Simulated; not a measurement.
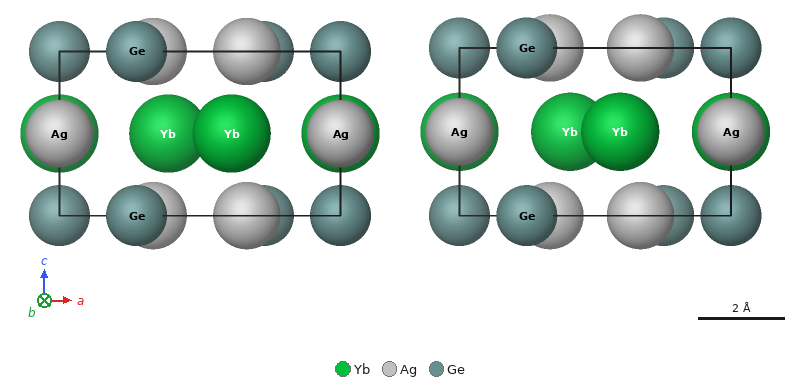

Two geometries of solid YbAgGe (a generated structure, set up in P-62m), drawn at one scale. One is the start of a relaxation, the other its converged end. Style: spheres-only. Shown: the cell of the calculation, along the b axis.

Level of theory: DFT r2SCAN, scalar-relativistic, plane waves, PAW. (plane-wave cutoff 500 eV; k-point mesh 6 × 6 × 8; occupations gaussian; smearing width 0.05 eV; no spin polarisation; cell and atoms relaxed; force threshold 0.005 eV/Å; at most 80 steps)

> Which geometry has the lower energy?

The left one is the relaxed one. The largest moves relative to the cell, 0.20 Å, are those of Ge atoms. Largest moves by element: Ge 0.20 Å, Yb 0.16 Å. Ag stays in place. The drawn cell changes as follows: a = b 7.299 → 7.556 Å (+3.5 %), c 3.903 → 3.820 Å (−2.1 %); the volume changes by +4.9 %. Some distances before and after: Ag–Ge 2.662 → 2.819 Å, Ag–Yb 2.949 → 3.021 Å, Ag–Yb 2.978 → 2.927 Å, Ag–Ge 2.797 → 2.769 Å. The space group stays P-62m (No. 189). After 6 accepted moves (8 points after the start) the energy has fallen by 22.2 meV per atom. Largest force component: 0.45 eV/Å at the start, 0.0048 eV/Å at the end. The pressure goes from 3.65 to 0.01 GPa. The line search rejected the trial step at point 4 of the run. At 1 point the geometry stayed and the basis and grid were re-selected for the new cell (energy shift of 0.4 meV per atom at most each time). The run took 4 min on 8 threads of Arm Neoverse V1, with other jobs on the host, peak memory 2.1 GiB.

Limits of the set-up: 4f states are treated without a Hubbard U.
